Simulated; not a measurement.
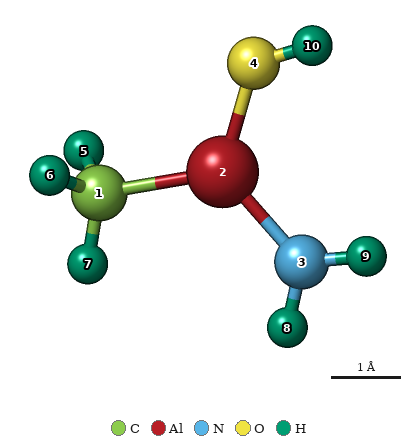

Figure 1. The starting structure (ball-and-stick view, seen at a tilt; atoms are numbered from 1 in the order of the input). Sticks mark near contacts. Bond lengths as drawn: Al–C 1.94 Å, Al–N 1.77 Å, Al–O 1.70 Å, C–H 1.09 Å, H–N 1.01 Å and H–O 0.95 Å.

# CH6AlNO (charge −1): geometry relaxation

- system: CH6AlNO, charge −1, multiplicity 2
- method: PBE0/def2-SVP, UKS

The geometry comes from this level: PBE0-D4/def2-TZVP. Figures and captions count atoms from 1; the log counts them from 0 in places.

### Input file
```yaml
crystal:
  periodic: [false, false, false]
  atoms:
    - {symbol: C, position_ang: [-1.256300, 1.059400, -0.079900]}
    - {symbol: Al, position_ang: [0.360100, -0.011800, -0.153900]}
    - {symbol: N, position_ang: [0.497500, -1.553400, 0.706800]}
    - {symbol: O, position_ang: [1.665800, 0.571500, -1.074400]}
    - {symbol: H, position_ang: [-1.627800, 1.276900, -1.085300]}
    - {symbol: H, position_ang: [-1.064700, 2.023600, 0.399900]}
    - {symbol: H, position_ang: [-2.058000, 0.565600, 0.474700]}
    - {symbol: H, position_ang: [-0.239800, -1.950800, 1.265800]}
    - {symbol: H, position_ang: [1.301300, -2.159000, 0.719500]}
    - {symbol: H, position_ang: [2.504900, 0.126700, -1.170100]}
basis:
  gaussian:
    orbitals: def2-SVP
total_charge: -1
magnetization:
  spin_polarized: true
  initial_magnetization: 1
hamiltonian:
  xc: {name: PBE0}
relax: {}
```

Launch command:
```bash
dft run job.yaml --threads 1 --pin off --max-ram 3480MiB --events-out events.jsonl --progress --plain --runs-dir runs
```

### The program's output
```
The last accepted step is kept in runs//last_step.txt (removed where the run ends without a failure and the disk answers)
Functional definition: PBE0
  name "PBE0"
  parameter a = 0.25
  parameter kappa = 0.804
  parameter beta = 0.06672455060314922
  exchange = (1 - a)*pbe_x(kappa = kappa, mu = beta*pi^2/3) + a*exact_x
  correlation = pbe_c(beta = beta)
954 factors; integrals over basis functions are off by at most 3.5e-4 eV
mean field evaluation 1: about -11248.7952 eV, gradient 3.9e1 eV
mean field evaluation 2: about -11243.0262 eV, gradient 5.3e1 eV
mean field evaluation 4: about -11255.4175 eV, gradient 2.1e0 eV
mean field evaluation 8: about -11255.4633 eV, gradient 1.8e-1 eV
mean field evaluation 16: about -11255.4635 eV, gradient 2.7e-4 eV
mean field -11255.46353411 eV, -413.6306556513 hartree, gradient 2.1e-5 eV, S^2 0.752734; 2 other end points of the search recorded, 0 dependent functions left out
the calculation of the forces begins
reference -11255.46357434 eV, -413.6306571297 hartree; 21, 20 occupied and 69, 70 virtual orbitals, 954 factors
relax step   1: F+E_penalty+E_count = -11255.46353411 eV  Δ(F+E_penalty+E_count) = +0.000e0 eV  max|allowed force component| = 1.026e0 eV/Å  Δτ_max = 0.0000 Å  (46 SCF iters, accepted)
these checks for a lower state are left out or cut short: starts, cluster_reference, orbital_swaps, neighbouring_geometries, increment
954 factors; integrals over basis functions are off by at most 3.7e-4 eV
mean field evaluation 32: about -11255.5251 eV, gradient 4.2e-2 eV
mean field -11255.54922676 eV, -413.6338047982 hartree, gradient 2.9e-5 eV, S^2 0.752854; 0 other end points of the search recorded, 0 dependent functions left out
[... from here on the field's lines of each further geometry are left out, up to the last ...]
relax step   2: F+E_penalty+E_count = -11255.54922676 eV  Δ(F+E_penalty+E_count) = -8.569e-2 eV  max|allowed force component| = 7.966e-1 eV/Å  Δτ_max = 0.0423 Å  (38 SCF iters, accepted)
relax step   3: F+E_penalty+E_count = -11255.81055111 eV  Δ(F+E_penalty+E_count) = -2.613e-1 eV  max|allowed force component| = 1.559e0 eV/Å  Δτ_max = 0.1948 Å  (37 SCF iters, accepted)
relax step   4: F+E_penalty+E_count = -11256.14368795 eV  Δ(F+E_penalty+E_count) = -3.331e-1 eV  max|allowed force component| = 1.259e0 eV/Å  Δτ_max = 0.1991 Å  (33 SCF iters, accepted)
relax step   5: F+E_penalty+E_count = -11256.43563337 eV  Δ(F+E_penalty+E_count) = -2.919e-1 eV  max|allowed force component| = 1.508e0 eV/Å  Δτ_max = 0.1941 Å  (36 SCF iters, accepted)
relax step   6: F+E_penalty+E_count = -11256.58214984 eV  Δ(F+E_penalty+E_count) = -1.465e-1 eV  max|allowed force component| = 4.688e-1 eV/Å  Δτ_max = 0.1080 Å  (31 SCF iters, accepted)
relax step   7: F+E_penalty+E_count = -11256.61105204 eV  Δ(F+E_penalty+E_count) = -2.890e-2 eV  max|allowed force component| = 2.648e-1 eV/Å  Δτ_max = 0.0515 Å  (31 SCF iters, accepted)
relax step   8: F+E_penalty+E_count = -11256.60902835 eV  Δ(F+E_penalty+E_count) = +2.024e-3 eV  max|allowed force component| = 5.185e-1 eV/Å  Δτ_max = 0.1480 Å  (31 SCF iters, rejected (line search))
relax step   9: F+E_penalty+E_count = -11256.61927542 eV  Δ(F+E_penalty+E_count) = -8.223e-3 eV  max|allowed force component| = 1.310e-1 eV/Å  Δτ_max = 0.0725 Å  (30 SCF iters, accepted)
relax step  10: F+E_penalty+E_count = -11256.62418781 eV  Δ(F+E_penalty+E_count) = -4.912e-3 eV  max|allowed force component| = 5.889e-2 eV/Å  Δτ_max = 0.1000 Å  (30 SCF iters, accepted)
relax step  11: F+E_penalty+E_count = -11256.62468456 eV  Δ(F+E_penalty+E_count) = -4.968e-4 eV  max|allowed force component| = 3.158e-1 eV/Å  Δτ_max = 0.0602 Å  (31 SCF iters, accepted)
relax step  12: F+E_penalty+E_count = -11256.60476291 eV  Δ(F+E_penalty+E_count) = +1.992e-2 eV  max|allowed force component| = 4.738e-1 eV/Å  Δτ_max = 0.1817 Å  (31 SCF iters, rejected (line search))
relax step  13: F+E_penalty+E_count = -11256.61999195 eV  Δ(F+E_penalty+E_count) = +4.693e-3 eV  max|allowed force component| = 7.616e-1 eV/Å  Δτ_max = 0.0873 Å  (31 SCF iters, rejected (line search))
relax step  14: F+E_penalty+E_count = -11256.62941283 eV  Δ(F+E_penalty+E_count) = -4.728e-3 eV  max|allowed force component| = 6.078e-2 eV/Å  Δτ_max = 0.0421 Å  (30 SCF iters, accepted)
relax step  15: F+E_penalty+E_count = -11256.63364468 eV  Δ(F+E_penalty+E_count) = -4.232e-3 eV  max|allowed force component| = 1.426e-1 eV/Å  Δτ_max = 0.1000 Å  (29 SCF iters, accepted)
relax step  16: F+E_penalty+E_count = -11256.61540650 eV  Δ(F+E_penalty+E_count) = +1.824e-2 eV  max|allowed force component| = 1.321e0 eV/Å  Δτ_max = 0.1469 Å  (31 SCF iters, rejected (line search))
relax step  17: F+E_penalty+E_count = -11256.63733730 eV  Δ(F+E_penalty+E_count) = -3.693e-3 eV  max|allowed force component| = 9.168e-2 eV/Å  Δτ_max = 0.0734 Å  (30 SCF iters, accepted)
relax step  18: F+E_penalty+E_count = -11256.63982072 eV  Δ(F+E_penalty+E_count) = -2.483e-3 eV  max|allowed force component| = 1.995e-1 eV/Å  Δτ_max = 0.0750 Å  (30 SCF iters, accepted)
relax step  19: F+E_penalty+E_count = -11256.63801734 eV  Δ(F+E_penalty+E_count) = +1.803e-3 eV  max|allowed force component| = 7.376e-1 eV/Å  Δτ_max = 0.0987 Å  (30 SCF iters, rejected (line search))
relax step  20: F+E_penalty+E_count = -11256.64241963 eV  Δ(F+E_penalty+E_count) = -2.599e-3 eV  max|allowed force component| = 8.113e-2 eV/Å  Δτ_max = 0.0494 Å  (31 SCF iters, accepted)
relax step  21: F+E_penalty+E_count = -11256.64392761 eV  Δ(F+E_penalty+E_count) = -1.508e-3 eV  max|allowed force component| = 1.634e-1 eV/Å  Δτ_max = 0.0547 Å  (31 SCF iters, accepted)
relax step  22: F+E_penalty+E_count = -11256.64497031 eV  Δ(F+E_penalty+E_count) = -1.043e-3 eV  max|allowed force component| = 1.586e-1 eV/Å  Δτ_max = 0.0443 Å  (30 SCF iters, accepted)
relax step  23: F+E_penalty+E_count = -11256.64019476 eV  Δ(F+E_penalty+E_count) = +4.776e-3 eV  max|allowed force component| = 2.905e-1 eV/Å  Δτ_max = 0.0421 Å  (30 SCF iters, rejected (line search))
relax step  24: F+E_penalty+E_count = -11256.64570928 eV  Δ(F+E_penalty+E_count) = -7.390e-4 eV  max|allowed force component| = 3.310e-2 eV/Å  Δτ_max = 0.0205 Å  (30 SCF iters, accepted)
relax step  25: F+E_penalty+E_count = -11256.64610987 eV  Δ(F+E_penalty+E_count) = -4.006e-4 eV  max|allowed force component| = 1.604e-2 eV/Å  Δτ_max = 0.0488 Å  (30 SCF iters, accepted)
relax step  26: F+E_penalty+E_count = -11256.64625479 eV  Δ(F+E_penalty+E_count) = -1.449e-4 eV  max|allowed force component| = 3.285e-2 eV/Å  Δτ_max = 0.0391 Å  (30 SCF iters, accepted)
relax step  27: F+E_penalty+E_count = -11256.64633236 eV  Δ(F+E_penalty+E_count) = -7.757e-5 eV  max|allowed force component| = 2.816e-2 eV/Å  Δτ_max = 0.0112 Å  (26 SCF iters, accepted)
the calculation of the forces begins
reference -11256.64638823 eV, -413.6741247385 hartree; 21, 20 occupied and 69, 70 virtual orbitals, 954 factors
relax step  28: F+E_penalty+E_count = -11256.64635476 eV  Δ(F+E_penalty+E_count) = -2.240e-5 eV  max|allowed force component| = 9.629e-3 eV/Å  Δτ_max = 0.0069 Å  (25 SCF iters, accepted)
954 factors; integrals over basis functions are off by at most 7.9e-4 eV
mean field evaluation 224: about -11256.4953 eV, gradient 5.2e0 eV
```

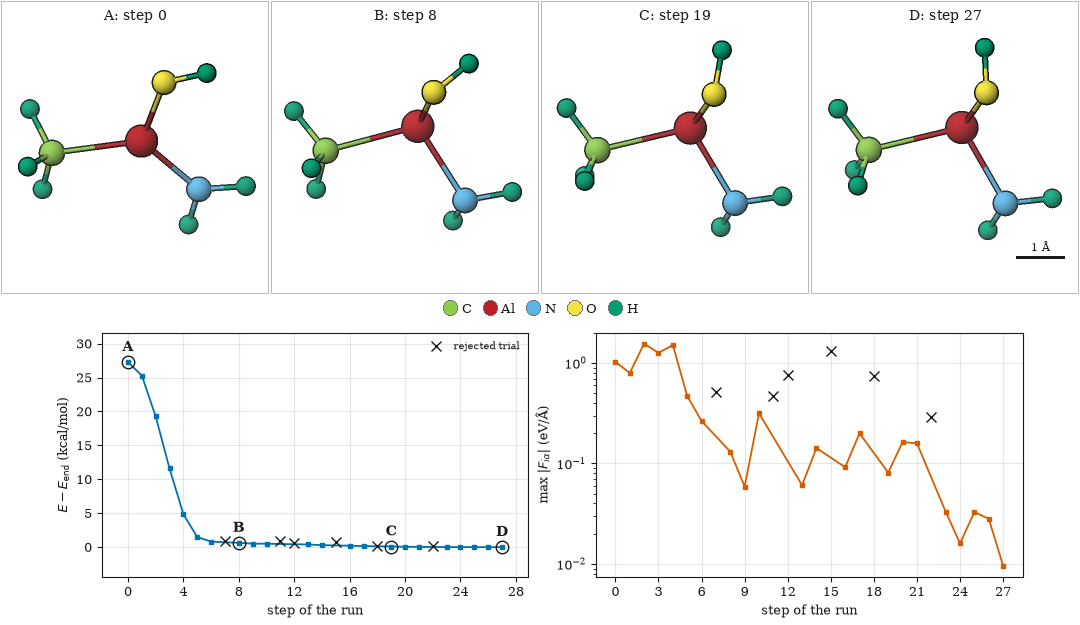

Figure 2. Frames of the relaxation (ball-and-stick view, seen at a tilt) above the curves, on which the letters mark them (the first geometry is step 0 here and step 1 in the log).

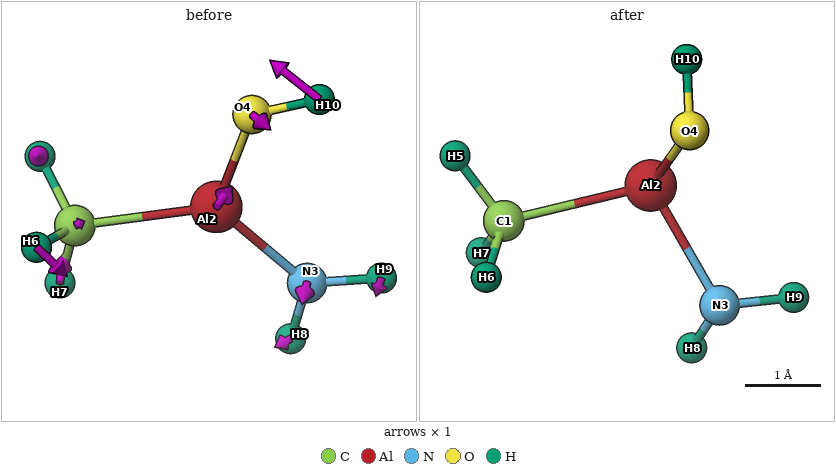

Figure 3. Before (left) and after (right) the relaxation, at one scale (ball-and-stick view, seen at a tilt). The pink arrows give the displacements, at true length. After 27 geometry steps the energy has fallen by 27.3 kcal/mol. The largest force component goes from 1 to 0.0096 eV/Å. The line search rejected the trial steps at points 7, 11, 12, 15, 18, 22 (counted from 0) and went back. The atom that moves furthest after the best rigid fit is H10 (0.88 Å). By element the largest moves are H 0.88 Å, Al 0.47 Å, N 0.39 Å, O 0.39 Å, C 0.16 Å. Among the contacts that change: Al2–N3 1.771 → 1.870 Å, Al2–O4 1.701 → 1.789 Å, C1–Al2 1.941 → 2.028 Å, N3–H8 1.007 → 1.021 Å. Among the angles that change: Al2–O4–H10 124.7° → 108.0°, C1–Al2–N3 121.8° → 106.0°, Al2–N3–H9 126.3° → 114.6°. (Atoms are counted from 1 in the order of the input.)

```
mean field -11256.64635476 eV, -413.6741235085 hartree, gradient 1.8e-5 eV, S^2 0.751178; 1 other end points of the search recorded, 0 dependent functions left out
the calculation of the forces begins
reference -11256.64638823 eV, -413.6741247385 hartree; 21, 20 occupied and 69, 70 virtual orbitals, 954 factors
Total energy: -11256.64638823 eV, -413.6741247385 hartree
Atom 0 at    -1.170974     0.928323    -0.153035 Å, force     0.001981     0.000918     0.000313 eV/Å
Atom 1 at     0.375020    -0.339532    -0.491604 Å, force    -0.000358    -0.006781    -0.004813 eV/Å
Atom 2 at     0.551347    -1.363983     1.062605 Å, force     0.009629    -0.003126    -0.002037 eV/Å
Atom 3 at     1.927580     0.491190    -0.807553 Å, force    -0.001688     0.002135    -0.001632 eV/Å
Atom 4 at    -1.340556     1.627938    -0.992060 Å, force     0.002068    -0.000830     0.000654 eV/Å
Atom 5 at    -0.979668     1.539218     0.752642 Å, force    -0.000696     0.002913     0.002755 eV/Å
Atom 6 at    -2.123730     0.389399     0.011687 Å, force    -0.000046    -0.002193    -0.000321 eV/Å
Atom 7 at    -0.338688    -1.719939     1.412797 Å, force    -0.007178    -0.001672     0.003504 eV/Å
Atom 8 at     1.153473    -2.181448     0.967108 Å, force    -0.004332     0.008394    -0.000905 eV/Å
Atom 9 at     2.029194     0.577534    -1.759487 Å, force     0.000620     0.000242     0.002482 eV/Å
Dipole moment:    -0.092570    -0.037487     0.083162 e Å
```

### Trajectory as extended XYZ (Å, eV, eV/Å), 10 of the 28 frames kept, from step=1 to step=28
```
10
Properties=species:S:1:pos:R:3:forces:R:3 step=1 energy=-11255.46353
C    -1.2563    1.0594   -0.0799   -0.1237   0.1047  -0.0028
Al    0.3601   -0.0118   -0.1539    0.0736  -0.2722   0.0782
N     0.4975   -1.5534    0.7068   -0.1362  -0.0782   0.1240
O     1.6658    0.5715   -1.0744    0.2408   1.0262  -0.7045
H    -1.6278    1.2769   -1.0853   -0.1786   0.0341  -0.5309
H    -1.0647    2.0236    0.3999    0.1494   0.4704   0.3056
H    -2.0580    0.5656    0.4747   -0.3906  -0.2612   0.2743
H    -0.2398   -1.9508    1.2658   -0.5905  -0.2694   0.4173
H     1.3013   -2.1590    0.7195    0.5844  -0.3415  -0.0490
H     2.5049    0.1267   -1.1701    0.3714  -0.4130   0.0878
10
Properties=species:S:1:pos:R:3:forces:R:3 step=4 energy=-11256.14369
C    -1.2477    1.0430   -0.0865   -0.0496   0.2749   0.1649
Al    0.3338   -0.2238   -0.5061   -0.4206  -0.3364  -0.7385
N     0.4574   -1.5824    0.7895    0.2929  -0.3774   0.8147
O     1.7316    0.7409   -1.1414    0.6556  -0.5297   0.7288
H    -1.7151    1.3276   -1.0821    0.3413  -0.0776   0.9355
H    -0.9412    1.9925    0.4746   -0.3464  -0.7871  -0.5849
H    -2.0480    0.5277    0.5303    0.5531   0.3789  -0.4705
H    -0.3779   -1.9534    1.3145    1.2587   0.4861  -0.7455
H     1.2869   -2.2131    0.9104   -1.2182   0.6400  -0.1398
H     2.6033    0.2899   -1.2000   -1.0669   0.3283   0.0353
10
Properties=species:S:1:pos:R:3:forces:R:3 step=7 energy=-11256.61105
C    -1.2299    0.9718   -0.1336   -0.0477   0.1135   0.0732
Al    0.3027   -0.2780   -0.5454   -0.0181   0.0021  -0.0645
N     0.5148   -1.3845    0.9520   -0.1391  -0.2648   0.1751
O     1.7499    0.7215   -0.8589    0.2173  -0.0980  -0.0791
H    -1.7231    1.3864   -1.0343    0.0366  -0.0243   0.0833
H    -0.8292    1.8315    0.4494   -0.0736  -0.1114  -0.0865
H    -2.0171    0.4965    0.4883    0.0687   0.0357  -0.0840
H    -0.3466   -1.9080    1.1598    0.2282   0.1616  -0.0782
H     1.2325   -2.1066    0.8496   -0.0675   0.0755  -0.0201
H     2.4290    0.2180   -1.3238   -0.2049   0.1101   0.0808
10
Properties=species:S:1:pos:R:3:forces:R:3 step=10 energy=-11256.62419
C    -1.2153    0.9728   -0.1309   -0.0153  -0.0252   0.0024
Al    0.3321   -0.2738   -0.4985    0.0153   0.0009   0.0101
N     0.5173   -1.3944    1.0013    0.0291   0.0539  -0.0456
O     1.8011    0.7026   -0.7980    0.0589  -0.0569  -0.0292
H    -1.6508    1.3989   -1.0522   -0.0049   0.0090  -0.0033
H    -0.8697    1.8222    0.4905    0.0091   0.0043   0.0155
H    -2.0356    0.4760    0.4211   -0.0212   0.0015  -0.0066
H    -0.3530   -1.8988    1.1825   -0.0098  -0.0201   0.0090
H     1.2138   -2.1264    0.8512   -0.0159  -0.0030   0.0174
H     2.3430    0.2695   -1.4639   -0.0452   0.0357   0.0301
10
Properties=species:S:1:pos:R:3:forces:R:3 step=13 energy=-11256.61999 accepted=F
C    -1.2184    0.9663   -0.1327   -0.0336   0.1528   0.0946
Al    0.3526   -0.2662   -0.4806   -0.0647  -0.1239  -0.0370
N     0.5094   -1.3817    1.0232   -0.0212   0.0479  -0.0293
O     1.8679    0.6403   -0.7673    0.3989  -0.2679  -0.7190
H    -1.5965    1.4633   -1.0492    0.0617  -0.0575   0.1093
H    -0.8969    1.7719    0.5682   -0.0879  -0.1230  -0.1135
H    -2.0839    0.4521    0.3396    0.1478   0.0493  -0.0784
H    -0.3548   -1.9036    1.1829   -0.0047   0.0087   0.0171
H     1.2262   -2.0992    0.9097    0.0232   0.0016  -0.0055
H     2.2774    0.3055   -1.5907   -0.4195   0.3120   0.7616
10
Properties=species:S:1:pos:R:3:forces:R:3 step=16 energy=-11256.61541 accepted=F
C    -1.1963    0.9483   -0.1376   -0.1085   0.0982  -0.0062
Al    0.3618   -0.3021   -0.4919   -0.0598  -0.0259   0.0625
N     0.5166   -1.3665    1.0465   -0.0328  -0.0454  -0.0366
O     1.8868    0.5884   -0.7776    0.4646  -0.2367  -1.3065
H    -1.4641    1.5586   -1.0283    0.0348  -0.1162   0.2014
H    -0.9230    1.6543    0.6816   -0.0873  -0.1275  -0.1534
H    -2.1168    0.4077    0.1817    0.1913   0.1310  -0.0703
H    -0.3620   -1.8410    1.2697    0.0542   0.0402   0.0036
H     1.2071   -2.1150    0.9684   -0.0172   0.0381  -0.0153
H     2.1729    0.4159   -1.7093   -0.4393   0.2440   1.3207
10
Properties=species:S:1:pos:R:3:forces:R:3 step=19 energy=-11256.63802 accepted=F
C    -1.1841    0.9499   -0.1465   -0.0757   0.0460   0.0221
Al    0.3620   -0.3128   -0.4811    0.0116  -0.0342   0.0074
N     0.5267   -1.3726    1.0525   -0.0460   0.0235  -0.0044
O     1.9190    0.5231   -0.7657    0.1419  -0.0242  -0.7376
H    -1.4244    1.5743   -1.0286    0.0120  -0.0290   0.0526
H    -0.9494    1.6388    0.6929   -0.0146  -0.0379  -0.0470
H    -2.1130    0.4081    0.1271    0.0657   0.0380  -0.0263
H    -0.3493   -1.8197    1.3297    0.0476   0.0081  -0.0095
H     1.2005   -2.1307    0.9479   -0.0047  -0.0287   0.0141
H     2.0949    0.4903   -1.7250   -0.1378   0.0385   0.7287
10
Properties=species:S:1:pos:R:3:forces:R:3 step=22 energy=-11256.64497
C    -1.1777    0.9418   -0.1482   -0.0193   0.0161  -0.0020
Al    0.3681   -0.3252   -0.4836   -0.0181  -0.0147   0.0068
N     0.5343   -1.3711    1.0597    0.0071  -0.0192  -0.0135
O     1.9202    0.5121   -0.7833    0.0404   0.0040  -0.1502
H    -1.3947    1.5849   -1.0215   -0.0003  -0.0075   0.0201
H    -0.9549    1.6118    0.7079   -0.0042  -0.0165  -0.0146
H    -2.1146    0.4024    0.0942    0.0230   0.0122  -0.0095
H    -0.3487   -1.7882    1.3590    0.0170   0.0173  -0.0069
H     1.1800   -2.1543    0.9540   -0.0111   0.0102   0.0114
H     2.0708    0.5346   -1.7352   -0.0345  -0.0018   0.1586
10
Properties=species:S:1:pos:R:3:forces:R:3 step=25 energy=-11256.64611
C    -1.1722    0.9330   -0.1533   -0.0027  -0.0099   0.0086
Al    0.3734   -0.3354   -0.4909    0.0160  -0.0010   0.0083
N     0.5467   -1.3701    1.0576   -0.0004   0.0143  -0.0109
O     1.9281    0.4978   -0.7931   -0.0077  -0.0041  -0.0115
H    -1.3695    1.6041   -1.0092    0.0018   0.0006   0.0020
H    -0.9645    1.5732    0.7281    0.0021   0.0029   0.0005
H    -2.1151    0.3907    0.0530   -0.0013   0.0017  -0.0063
H    -0.3427   -1.7355    1.3996   -0.0047  -0.0086   0.0034
H     1.1553   -2.1819    0.9557   -0.0051   0.0004   0.0035
H     2.0434    0.5729   -1.7444    0.0019   0.0037   0.0024
10
Properties=species:S:1:pos:R:3:forces:R:3 step=28 energy=-11256.64636
C    -1.1710    0.9283   -0.1530    0.0020   0.0009   0.0003
Al    0.3750   -0.3395   -0.4916   -0.0004  -0.0068  -0.0048
N     0.5513   -1.3640    1.0626    0.0096  -0.0031  -0.0020
O     1.9276    0.4912   -0.8076   -0.0017   0.0021  -0.0016
H    -1.3406    1.6279   -0.9921    0.0021  -0.0008   0.0007
H    -0.9797    1.5392    0.7526   -0.0007   0.0029   0.0028
H    -2.1237    0.3894    0.0117    0.0000  -0.0022  -0.0003
H    -0.3387   -1.7199    1.4128   -0.0072  -0.0017   0.0035
H     1.1535   -2.1814    0.9671   -0.0043   0.0084  -0.0009
H     2.0292    0.5775   -1.7595    0.0006   0.0002   0.0025
```

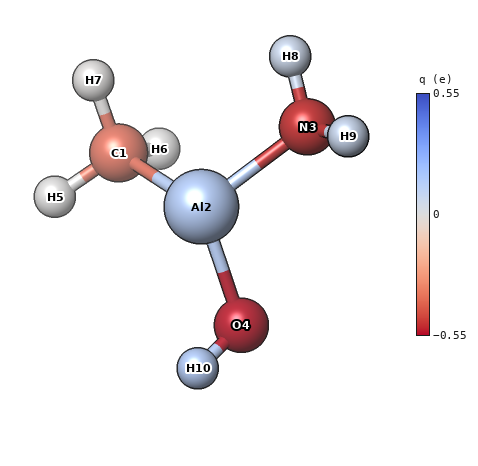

Figure 4. Mulliken charges, as the colour of each atom (ball-and-stick view, seen at a tilt; atoms are numbered from 1 in the order of the input). By element: C −0.40, Al +0.14, N −0.50, O −0.52 and H −0.01 to +0.15 e.

### Summary

```tsv
quantity	value
outcome	converged
total energy	−413.674125 hartree
basis functions	90
largest force	0.010 eV/Å
⟨S²⟩	0.751
SCF solution under orbital rotations	stable
hardware	1 thread of Arm Neoverse V2, 128 GiB of memory available, shared host
wall time	3.1 min
peak memory	0.23 GiB
```
